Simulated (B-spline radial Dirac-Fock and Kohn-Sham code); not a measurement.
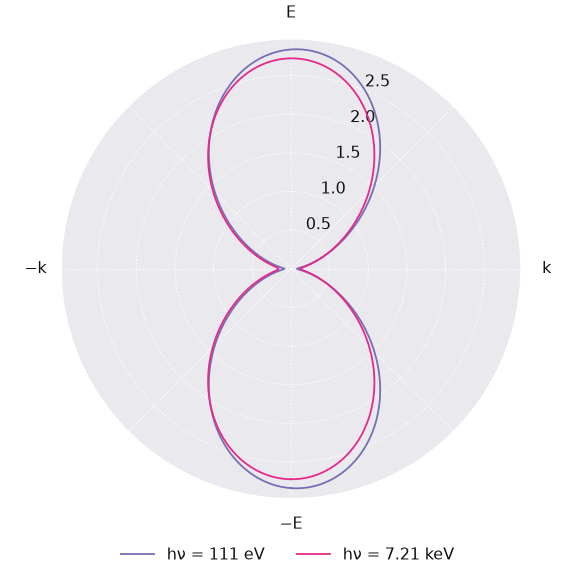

Angular distribution of photoelectrons from P2 (6p1/2) in the plane of the polarisation E (up) and the photon direction k (right), relative to an isotropic one. Species: the dubnium atom. Level of theory: a Dirac–Hartree–Slater potential; 1 + βP₂(cos θ) + (δ + γ cos²θ) sin θ cos φ with E1 and E1–E2 terms; calculated with a radial B-spline solver. Open shells are averaged over j.

Is the pattern at 7.21 keV symmetric between forward and backward?

Answer. Nearly; the non-dipole terms change it by under 5 % at 45° from E.

What are β, γ and δ at 7.21 keV?

Answer. β = 1.722, γ = 0.048, δ = −0.022.
